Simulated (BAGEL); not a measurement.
**One shape, several levels: GaHCl (SMILES [Cl][GaH])**

Aim: a comparison of 6 runs (UHF/3-21G, UHF/6-31G*, ROHF/cc-pVTZ, UHF/cc-pVTZ, CASPT2(11,9)/6-31G*, FCI/STO-3G) of GaHCl. 

Program for the calculation: BAGEL 1.2.2.

4 further runs of the same task are left out: 2 that didn't finish, 2 set aside as unsound or not needed.

## 1. The structure to begin with

The species is GaHCl (3 atoms), meant as a doublet with charge 0. SMILES: `[Cl][GaH]`. The Cl1–Ga2 distance was set to 2.818 Å, away from the relaxed value.

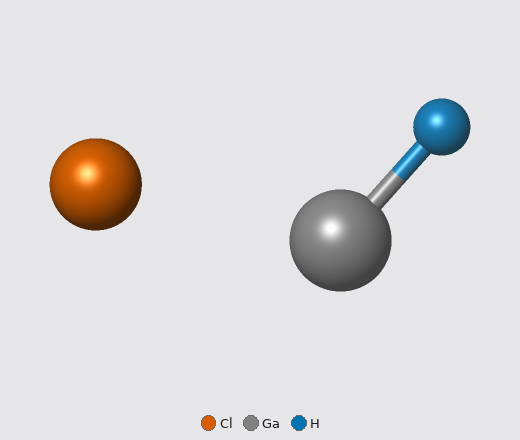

The structure, seen from a chosen angle (chlorine orange, gallium grey, hydrogen blue).

## 2. A single-point energy at UHF/3-21G (density fitting with qzvpp-jkfit) (run 1)

The input, hf.json:

```json
{ "bagel" : [

{
  "title" : "molecule",
  "basis" : "3-21g",
  "df_basis" : "qzvpp-jkfit",
  "angstrom" : true,
  "geometry" : [
    { "atom" : "Cl", "xyz" : [    2.089228,   -0.073642,    1.117243 ] },
    { "atom" : "Ga", "xyz" : [   -0.331100,   -0.583500,   -0.232800 ] },
    { "atom" : "H", "xyz" : [   -1.210500,    0.710000,   -0.586300 ] }
  ]
},
{
  "title" : "uhf",
  "nopen" : 1
},
{
  "title" : "print",
  "file" : "orbitals.molden",
  "orbitals" : true
}

]}
```

The run is started by

```
$ BAGEL_NUM_THREADS=1 BAGEL hf.json > hf.out
```

The log of the run:

```text
* using 1 threads per process

  ===============================================================
  ===============================================================

  *** Geometry ***

  { "atom" : "Cl", "xyz" : [      3.948069,     -0.139163,      2.111283 ] },
  { "atom" : "Ga", "xyz" : [     -0.625688,     -1.102655,     -0.439928 ] },
  { "atom" : "H", "xyz" : [     -2.287513,      1.341706,     -1.107946 ] },

  Number of auxiliary basis functions:      412

  Since a DF basis is specified, we compute 2- and 3-index integrals:
    o Being stored without compression. Storage requirement is 0.005 GB

  Number of basis functions:       37
  Number of electrons      :       49

    * METHOD: MOLECULE                             0.11

  *** Open-shell HF ***

  === Nuclear Repulsion ===
   111.5663018467

      * DIIS with orbital gradients will be used.

  === UHF iteration (3-21g) ===
      0      -2371.61869178          0.02404008           0.04
      1      -2371.68047607          0.01105024           0.04
      2      -2371.69239748          0.00495613           0.04
      3      -2371.69512463          0.00140386           0.04
      4      -2371.69597229          0.00040541           0.04
      5      -2371.69607825          0.00016094           0.04
      6      -2371.69610649          0.00007789           0.04
      7      -2371.69611587          0.00002898           0.04
      8      -2371.69611725          0.00001096           0.04
      9      -2371.69611758          0.00000598           0.04
     10      -2371.69611769          0.00000397           0.04
     11      -2371.69611774          0.00000202           0.04
     12      -2371.69611775          0.00000121           0.04
     13      -2371.69611775          0.00000053           0.04
     14      -2371.69611775          0.00000014           0.04
     15      -2371.69611775          0.00000007           0.04
     16      -2371.69611775          0.00000004           0.04
     17      -2371.69611775          0.00000003           0.04
     18      -2371.69611775          0.00000002           0.04
     19      -2371.69611775          0.00000001           0.04
     20      -2371.69611775          0.00000000           0.04
    * SCF iteration converged.

    * S^2 (UHF) is 0.7688

    * Permanent dipole moment:
           (    2.431765,     0.637492,     1.368026) a.u.

    * METHOD: UHF                                  0.92

    * METHOD: PRINT                                0.00

  ===============================================================
```

It took 1.2 s on 1 thread of Arm Neoverse V1, shared host; peak memory 0.081 GiB.

## 3. A single-point energy at UHF/6-31G(d) (density fitting with qzvpp-jkfit, spherical functions) (run 2)

The input, input.json:

```json
{ "bagel" : [

{
  "title" : "molecule",
  "basis" : "6-31gs.json",
  "df_basis" : "qzvpp-jkfit",
  "angstrom" : true,
  "geometry" : [
    { "atom" : "Cl", "xyz" : [    2.089228,   -0.073642,    1.117243 ] },
    { "atom" : "Ga", "xyz" : [   -0.331100,   -0.583500,   -0.232800 ] },
    { "atom" : "H", "xyz" : [   -1.210500,    0.710000,   -0.586300 ] }
  ]
},
{
  "title" : "uhf",
  "charge" : 0,
  "nopen" : 1
},
{
  "title" : "print",
  "file" : "orbitals.molden",
  "orbitals" : true
}

]}
```

The basis set 6-31G* is read from a file made from the Basis Set Exchange's data (not shown).

The run is started by

```
$ BAGEL_NUM_THREADS=1 BAGEL input.json > input.out
```

The log of the run:

```text
* using 1 threads per process

  ===============================================================
  ===============================================================

  *** Geometry ***

  { "atom" : "Cl", "xyz" : [      3.948069,     -0.139163,      2.111283 ] },
  { "atom" : "Ga", "xyz" : [     -0.625688,     -1.102655,     -0.439928 ] },
  { "atom" : "H", "xyz" : [     -2.287513,      1.341706,     -1.107946 ] },

  Number of auxiliary basis functions:      412

  Since a DF basis is specified, we compute 2- and 3-index integrals:
    o Being stored without compression. Storage requirement is 0.009 GB

  Number of basis functions:       52
  Number of electrons      :       49

    * METHOD: MOLECULE                             0.15

  *** Open-shell HF ***

  === Nuclear Repulsion ===
   111.5663018467

      * DIIS with orbital gradients will be used.

  === UHF iteration (6-31gs.json) ===
      0      -2382.90315088          0.02367016           0.06
      1      -2382.98294767          0.01354757           0.06
      2      -2383.00061275          0.00864361           0.06
      3      -2383.00599938          0.00144518           0.06
      4      -2383.00693839          0.00085332           0.06
      5      -2383.00749802          0.00030088           0.06
      6      -2383.00763067          0.00013518           0.06
      7      -2383.00767181          0.00008613           0.06
      8      -2383.00769976          0.00003887           0.06
      9      -2383.00770592          0.00002331           0.06
     10      -2383.00770839          0.00001143           0.06
     11      -2383.00770912          0.00000774           0.06
     12      -2383.00770944          0.00000455           0.06
     13      -2383.00770955          0.00000141           0.06
     14      -2383.00770956          0.00000062           0.06
     15      -2383.00770956          0.00000032           0.06
     16      -2383.00770956          0.00000019           0.06
     17      -2383.00770956          0.00000010           0.06
     18      -2383.00770956          0.00000006           0.06
     19      -2383.00770956          0.00000003           0.06
     20      -2383.00770956          0.00000001           0.06
     21      -2383.00770956          0.00000001           0.06
    * SCF iteration converged.

    * S^2 (UHF) is 0.7761

    * Permanent dipole moment:
           (    2.266493,     0.527682,     1.268889) a.u.

    * METHOD: UHF                                  1.42

    * METHOD: PRINT                                0.01

  ===============================================================
```

Run time: 1.7 s. Hardware: 1 thread of Arm Neoverse V1, shared host; peak memory 0.081 GiB.

## 4. The energy at ROHF/cc-pVTZ (density fitting with qzvpp-jkfit) (run 3)

The input, input.json:

```json
{ "bagel" : [

{
  "title" : "molecule",
  "basis" : "cc-pvtz.json",
  "df_basis" : "qzvpp-jkfit",
  "angstrom" : true,
  "geometry" : [
    { "atom" : "Cl", "xyz" : [       2.089228,      -0.073642,       1.117243 ] },
    { "atom" : "Ga", "xyz" : [      -0.331100,      -0.583500,      -0.232800 ] },
    { "atom" : "H", "xyz" : [      -1.210500,       0.710000,      -0.586300 ] }
  ]
},

{
  "title" : "rohf",
  "nopen" : 1
},

{
  "title" : "print",
  "file" : "orbitals.molden",
  "orbitals" : true
}

]}
```

The basis set cc-pVTZ is read from a file made from the Basis Set Exchange's data (not shown).

The run is started by

```
$ BAGEL_NUM_THREADS=1 BAGEL input.json > input.out
```

The log of the run:

```text
* using 1 threads per process

  ===============================================================
  ===============================================================

  *** Geometry ***

  { "atom" : "Cl", "xyz" : [      3.948069,     -0.139163,      2.111283 ] },
  { "atom" : "Ga", "xyz" : [     -0.625688,     -1.102655,     -0.439928 ] },
  { "atom" : "H", "xyz" : [     -2.287513,      1.341706,     -1.107946 ] },

  Number of auxiliary basis functions:      412

  Since a DF basis is specified, we compute 2- and 3-index integrals:
    o Being stored without compression. Storage requirement is 0.027 GB

  Number of basis functions:       91
  Number of electrons      :       49

    * METHOD: MOLECULE                             0.21

  *** Open-shell HF ***

  === Nuclear Repulsion ===
   111.5663018467

      * DIIS with orbital gradients will be used.

  === ROHF iteration (cc-pvtz.json) ===
      0      -2383.28115696          0.01829208           0.12
      1      -2383.34355366          0.00939509           0.12
      2      -2383.35865414          0.00491190           0.12
      3      -2383.36368990          0.00172680           0.12
      4      -2383.36574295          0.00078473           0.12
      5      -2383.36622724          0.00027617           0.12
      6      -2383.36634653          0.00004488           0.12
      7      -2383.36636815          0.00001402           0.12
      8      -2383.36637187          0.00000469           0.12
      9      -2383.36637223          0.00000155           0.12
     10      -2383.36637229          0.00000085           0.12
     11      -2383.36637230          0.00000027           0.12
     12      -2383.36637235          0.00000011           0.12
     13      -2383.36637236          0.00000005           0.12
     14      -2383.36637236          0.00000002           0.12
     15      -2383.36637237          0.00000001           0.12
    * SCF iteration converged.

    * S^2 (ROHF) is 0.7500

    * Permanent dipole moment:
           (    2.189242,     0.566696,     1.230922) a.u.

    * METHOD: ROHF                                 2.13

    * METHOD: PRINT                                0.02

  ===============================================================
```

It took 2.5 s on 1 thread of Arm Neoverse V1, shared host; peak memory 0.11 GiB.

Runs 4 to 5 aren't shown in full; the table further down has their settings and results.

## 5. The energy at FCI/STO-3G (density fitting with qzvpp-jkfit) (run 6)

Edit input.json of step 4 so:

```diff
@@ -4,3 +4,3 @@
   "title" : "molecule",
-  "basis" : "cc-pvtz.json",
+  "basis" : "sto-3g",
   "df_basis" : "qzvpp-jkfit",
@@ -15,4 +15,4 @@
 {
-  "title" : "rohf",
-  "nopen" : 1
+  "title" : "hf",
+  "charge" : 1
 },
@@ -20,5 +20,6 @@
 {
-  "title" : "print",
-  "file" : "orbitals.molden",
-  "orbitals" : true
+  "title" : "fci",
+  "nstate" : 1,
+  "ncore" : 14,
+  "nspin" : 1
 }
```

The run is started by

```
$ BAGEL_NUM_THREADS=1 BAGEL input.json > input.out
```

The log of the run:

```text
* using 1 threads per process

  ===============================================================
  ===============================================================

  *** Geometry ***

  { "atom" : "Cl", "xyz" : [      3.948069,     -0.139163,      2.111283 ] },
  { "atom" : "Ga", "xyz" : [     -0.625688,     -1.102655,     -0.439928 ] },
  { "atom" : "H", "xyz" : [     -2.287513,      1.341706,     -1.107946 ] },

  Number of auxiliary basis functions:      412

  Since a DF basis is specified, we compute 2- and 3-index integrals:
    o Being stored without compression. Storage requirement is 0.003 GB

  Number of basis functions:       28
  Number of electrons      :       49

    * METHOD: MOLECULE                             0.11

  *** RHF ***

[... 11 lines left out ...]
    * SCF iteration converged.
[... 1 line left out ...]
    * Permanent dipole moment:
[... 113 lines left out ...]
     * ci vector, state   0, <S^2> = 0.7500
       2a222222222...     0.7855070223
       222a2222222...    -0.3871230498
       2a22222222b.a.    -0.1367470867
       2a22222222a.b.    -0.1341594649
       2a222222b22a..     0.1229426545
       2a222222a22b..     0.1119083369
       2a2222222.2.2.    -0.0942333730
       222a222222b.a.     0.0848331545
       2a22222222.2..    -0.0837434460
       2a2222222ab.2.    -0.0746461599
       2a2222222ba.2.    -0.0745237196
       222a222222a.b.     0.0713482529
       2a22222222..2.    -0.0664990988
       2a22222b222.a.     0.0563948599
       2a22222a222.b.     0.0552811239
       222a2222b22a..    -0.0541490472
       2222b22222aa..     0.0528430197

    * METHOD: FCI                                 46.66

  ===============================================================
```

Wall time 47 s (1 thread of Arm Neoverse V1, shared host); peak memory 0.75 GiB.

## 6. Overview of the runs

```
run                                                                        level  iteration cap  active rule   energy (Eh)  dipole moment (D)   ⟨S²⟩  wall time
  1                                 UHF/3-21G (density fitting with qzvpp-jkfit)              –            –  -2371.696118               7.27  0.769      1.2 s
  2           UHF/6-31G* (density fitting with qzvpp-jkfit, spherical functions)              –            –  -2383.007710               6.74  0.776      1.7 s
  3                              ROHF/cc-pVTZ (density fitting with qzvpp-jkfit)              –            –  -2383.366372               6.54  0.750      2.5 s
  4                               UHF/cc-pVTZ (density fitting with qzvpp-jkfit)              –            –  -2383.370311               6.49  0.775      3.6 s
  5  CASPT2(11,9)/6-31G* (density fitting with qzvpp-jkfit, spherical functions)            200      valence  -2383.359681                  –      –       20 s
  6                                FCI/STO-3G (density fitting with qzvpp-jkfit)              –            –  -2356.152849                  –      –       47 s
```

## 7. What came out

| quantity | value |
| --- | --- |
| run 6: total energy | -2356.15285 Eh |

**Reading.** Over runs 1, 2, 3, 4 the dipole moment (its size) runs from 6.49 D (UHF/cc-pVTZ) to 7.27 D (UHF/3-21G). In run 6 the basis is minimal, so the values are rough. All runs together took 77 s, the longest 47 s.
